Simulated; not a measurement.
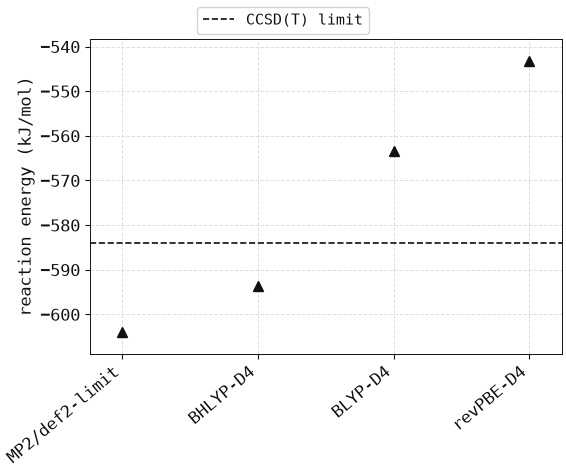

Electronic reaction energy of CH₆BFOSi (B[SiH2]C(O)F) → CH₆BFOSi (CB(F)O[SiH3]) (SMILES in brackets) at several levels (functionals in def2-TZVPP unless a basis is named), isolated molecules at PBE0-D4 triple-zeta geometries, minima by their frequencies, no zero-point or thermal terms. The line is frozen-core CCSD(T) at the basis limit (MP2 extrapolated from triple and quadruple zeta, plus CCSD(T) less MP2 in a smaller set).

What do zero-point energy and temperature add?

Zero-point change 6.9 kJ/mol; at 298.15 K and 1 bar the CCSD(T) limit plus thermal terms gives an enthalpy of reaction of −577.7 and a free energy of −579.5 kJ/mol (harmonic PBE0-D4 modes, ideal gas).

What range do the values span, the line included?

From −604.0 kJ/mol (MP2/def2-limit) to −543.2 kJ/mol (revPBE-D4).

Note: one conformer of each flexible molecule.
